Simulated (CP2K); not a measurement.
**C2H5FS2 (SMILES CC(F)(S)S), step by step**

We compute a structure relaxation (PM6), then the harmonic vibrations of C2H5FS2. 

The calculation is run with CP2K 2026.2.

## (1) The system as given

The species is C2H5FS2 (10 atoms), typed as a singlet with charge 0. As SMILES, `CC(F)(S)S`. Geometry: relaxed at GFN2-xTB. The run starts from this shape.

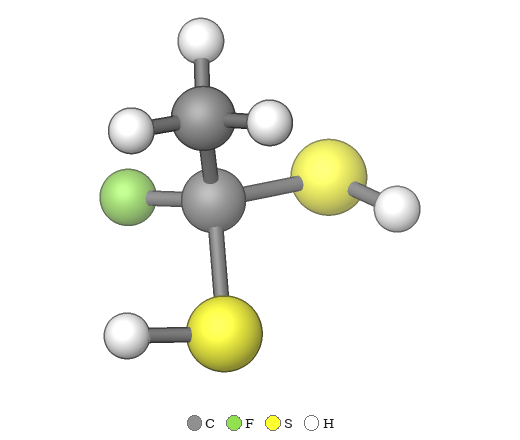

The structure, seen from a chosen angle (carbon grey, fluorine green, sulfur yellow, hydrogen white).

## (2) A geometry optimisation at PM6 (run 1)

mol.inp

```
&GLOBAL
  PROJECT_NAME mol
  RUN_TYPE GEO_OPT
  PRINT_LEVEL LOW
&END GLOBAL

&FORCE_EVAL
  METHOD Quickstep
  &DFT
    CHARGE 0
    MULTIPLICITY 1
    &QS
      METHOD PM6
      EPS_DEFAULT 1.0E-10
      &SE
        &COULOMB
          CUTOFF [angstrom] 50
          RC_RANGE [angstrom] 0
        &END COULOMB
        &EXCHANGE
          CUTOFF [angstrom] 50
          RC_RANGE [angstrom] 0
        &END EXCHANGE
      &END SE
    &END QS
    &POISSON
      PERIODIC NONE
      POISSON_SOLVER ANALYTIC
    &END POISSON
    &SCF
      SCF_GUESS ATOMIC
      EPS_SCF 1.0E-07
      MAX_SCF 150
      ADDED_MOS 4
      &DIAGONALIZATION
        ALGORITHM STANDARD
      &END DIAGONALIZATION
      &MIXING
        METHOD DIRECT_P_MIXING
        ALPHA 0.4
      &END MIXING
    &END SCF
    &PRINT
      &MOMENTS
        PERIODIC F
        REFERENCE COM
        MAX_MOMENT 1
      &END MOMENTS
      &MULLIKEN OFF
      &END MULLIKEN
      &HIRSHFELD OFF
      &END HIRSHFELD
    &END PRINT
  &END DFT
  # atoms, cell and kinds
  &SUBSYS
    &CELL
      ABC [angstrom] 15.8 15.2 15.3
      PERIODIC NONE
    &END CELL
    &COORD
      UNIT bohr
      C      0.1020641    -2.0375783     0.0033637
      C     -0.3959732     0.7102725    -0.6129327
      F     -0.6227970     1.0004777    -3.1585827
      S     -3.3752209     1.8353020     0.8009793
      S      2.1860163     2.7836422     0.5052939
      H      0.3668714    -2.2659895     2.0262588
      H      1.7916682    -2.6800474    -0.9807301
      H     -1.4997433    -3.1739840    -0.6093422
      H     -2.4489150     1.9392181     3.1359060
      H      3.8960484     1.8886868    -1.1102330
    &END COORD
    &TOPOLOGY
      &CENTER_COORDINATES
      &END CENTER_COORDINATES
    &END TOPOLOGY
  &END SUBSYS
&END FORCE_EVAL

&MOTION
  &GEO_OPT
    OPTIMIZER BFGS
    MAX_ITER 100
    MAX_FORCE 1.0E-04
    RMS_FORCE 6.7E-05
  &END GEO_OPT
  # extra output
  &PRINT
    &TRAJECTORY
      &EACH
        GEO_OPT 1
      &END EACH
    &END TRAJECTORY
    &FORCES ON
      &EACH
        GEO_OPT 1
      &END EACH
    &END FORCES
    &RESTART OFF
    &END RESTART
    &RESTART_HISTORY OFF
    &END RESTART_HISTORY
  &END PRINT
&END MOTION
```

The run is started by

```bash
OMP_NUM_THREADS=1 cp2k.psmp mol.inp > mol.out
```

The program printed, cut to the lines that bear on the results:

```text
CP2K| version string:                                       CP2K version 2026.2
[...]
 GLOBAL| Method name                                                        CP2K
[...]
 GLOBAL| Run type                                                        GEO_OPT
[...]
 OPT| Total energy [hartree]                                      -41.6554627537
[...]
  *** SCF run converged in    28 steps ***
[...]
 SE_DIPOLE| Moment [Debye]         -1.26840231       2.43743733      -1.43016617
 SE_DIPOLE| Derivative [a.u.]       0.00000000       0.00000000       0.00000000
 ENERGY| Total FORCE_EVAL ( QS ) energy [hartree]            -41.656047446487094
[...]
```

Run time: 4.5 s. Hardware: 1 thread of Arm Neoverse N1, shared host; peak memory 0.14 GiB.

Steps, from the record of the run:

| step | energy from the first frame kept (eV) | largest force (eV/Å) |
| --- | --- | --- |
| 1 | 0.0000 | 0.3081 |
| 3 | -0.0190 | 0.1189 |
| 5 | -0.0223 | 0.0551 |
| 7 | -0.0243 | 0.0622 |
| 9 | -0.0275 | 0.1472 |
| 11 | -0.0316 | 0.1362 |
| 13 | -0.0330 | 0.1025 |
| 15 | -0.0335 | 0.0288 |
| 17 | -0.0339 | 0.0389 |
| 19 | -0.0340 | 0.0205 |
| 21 | -0.0342 | 0.0511 |
| 23 | -0.0345 | 0.0417 |
| 25 | -0.0346 | 0.0141 |
| 27 | -0.0347 | 0.0173 |
| 29 | -0.0347 | 0.0067 |
| 31 | -0.0347 | 0.0103 |
| 33 | -0.0347 | 0.0036 |
| 35 | -0.0348 | 0.0103 |
| 37 | -0.0348 | 0.0284 |
| 39 | -0.0349 | 0.0197 |
| 41 | -0.0349 | 0.0057 |
| 43 | -0.0349 | 0.0040 |
| 45 | -0.0349 | 0.0008 |
| 46 | -0.0349 | 0.0008 |

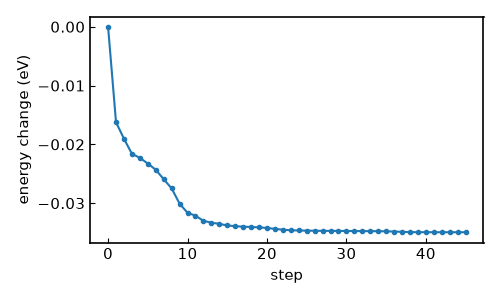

Energy along the run.

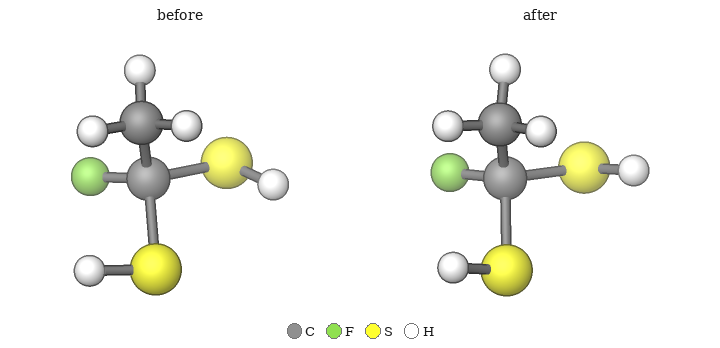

Before and after, at one scale.

After the run. Bond lengths: C1–C2 1.500 Å, C2–F3 1.353 Å, C2–S4 1.831 Å, C2–S5 1.827 Å, C1–H6 1.100 Å, C1–H7 1.102 Å, C1–H8 1.105 Å, S4–H9 1.352 Å, S5–H10 1.351 Å. Some angles: C1–C2–F3 111.2°, C1–C2–S4 113.7°, C1–C2–S5 113.7°, F3–C2–S4 104.4°, F3–C2–S5 107.1°, S4–C2–S5 106.1°, C2–C1–H6 112.6°, C2–C1–H7 112.8°, C2–C1–H8 112.0°, C2–S4–H9 97.9°.

## (3) The harmonic vibrations at PM6 (run 2)

calc.inp

```
&GLOBAL
    PROJECT calc
    RUN_TYPE VIBRATIONAL_ANALYSIS
    PRINT_LEVEL LOW
&END GLOBAL
&FORCE_EVAL
    METHOD QUICKSTEP
    &DFT
        &QS
            METHOD PM6
            EPS_DEFAULT 1.0E-10
            &SE
                &COULOMB
                    CUTOFF [angstrom] 50
                    RC_RANGE [angstrom] 0
                &END COULOMB
                &EXCHANGE
                    CUTOFF [angstrom] 50
                    RC_RANGE [angstrom] 0
                &END EXCHANGE
            &END SE
        &END QS
        &POISSON
            PERIODIC NONE
            POISSON_SOLVER ANALYTIC
        &END POISSON
        &SCF
            SCF_GUESS ATOMIC
            EPS_SCF 1.0E-08
            MAX_SCF 150
            ADDED_MOS 4
            &DIAGONALIZATION
                ALGORITHM STANDARD
            &END DIAGONALIZATION
            &MIXING
                METHOD DIRECT_P_MIXING
                ALPHA 0.4
            &END MIXING
        &END SCF
        &PRINT
            &MOMENTS
                PERIODIC F
                REFERENCE COM
                MAX_MOMENT 1
            &END MOMENTS
            &MULLIKEN OFF
            &END MULLIKEN
            &HIRSHFELD OFF
            &END HIRSHFELD
        &END PRINT
    &END DFT
    &SUBSYS
        &CELL
            ABC 15.9 15.2 15.4
            PERIODIC NONE
        &END CELL
        &COORD
            UNIT bohr
            C     14.7942312    12.6363492    14.4565163
            C     14.2545802    15.3328145    13.7704494
            F     13.8457606    15.5828158    11.2589429
            S     11.3868698    16.5949285    15.2375137
            S     16.7973881    17.5144768    14.6060523
            H     15.3208298    12.4108519    16.4548375
            H     16.3421153    11.8130673    13.3323504
            H     13.1439107    11.3997256    14.1296126
            H     11.9932697    16.1032199    17.6705569
            H     18.8053204    16.1826697    13.7606058
        &END COORD
        &TOPOLOGY
            &CENTER_COORDINATES
            &END CENTER_COORDINATES
        &END TOPOLOGY
    &END SUBSYS
&END FORCE_EVAL
&VIBRATIONAL_ANALYSIS
    DX 0.005
    INTENSITIES T
    NPROC_REP 1
    &PRINT
        &PROGRAM_RUN_INFO ON
        &END PROGRAM_RUN_INFO
    &END PRINT
&END VIBRATIONAL_ANALYSIS
```

The run is started by

```bash
OMP_NUM_THREADS=1 cp2k.psmp calc.inp > calc.out
```

The program printed, cut to the lines that bear on the results:

```text
CP2K| version string:                                       CP2K version 2026.2
[...]
 GLOBAL| Method name                                                        CP2K
[...]
 GLOBAL| Run type                                           VIBRATIONAL_ANALYSIS
[...]
  Dipole moment [Debye]
[... 32 lines left out ...]
 VIB|                                     Total energy:         -41.656045197730
[...]
 VIB|Frequency (cm^-1)  1.3316411217E+03    2.6727215444E+03    2.6806528640E+03
 VIB|IR int (KM/Mole)   1.2208562020E+02    7.3999741141E+01    2.1518066428E+01
[...]
 VIB|Frequency (cm^-1)  2.6845966033E+03    2.6877153445E+03    2.7826708566E+03
 VIB|IR int (KM/Mole)   1.4737103267E+02    1.8513350407E+02    7.2556167102E+01
[...]
```

Run time: 11 s. Hardware: 1 thread of Arm Neoverse N1, shared host; peak memory 0.14 GiB.

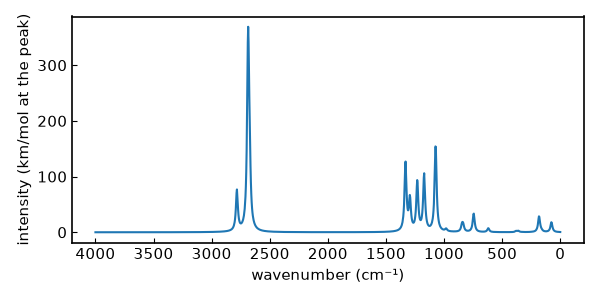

Harmonic infrared spectrum, unscaled, lines broadened by 10 cm⁻¹.

## (4) Outcome

| quantity | value |
| --- | --- |
| run 1, PM6: total energy at the end | -41.65605 Eh |
| run 1, PM6: dipole moment | 3.10 D |
| run 1, PM6: heat of formation | -58.6 kcal/mol |
| run 2, PM6: lowest harmonic wavenumber | 76 cm⁻¹ |
| run 2, PM6: highest harmonic wavenumber | 2783 cm⁻¹ |
| run 2, PM6: zero-point energy | 160.0 kJ/mol |

In words: The optimisation (run 1, PM6) took 45 steps. All 24 modes are real, so the shape is a minimum at this level.
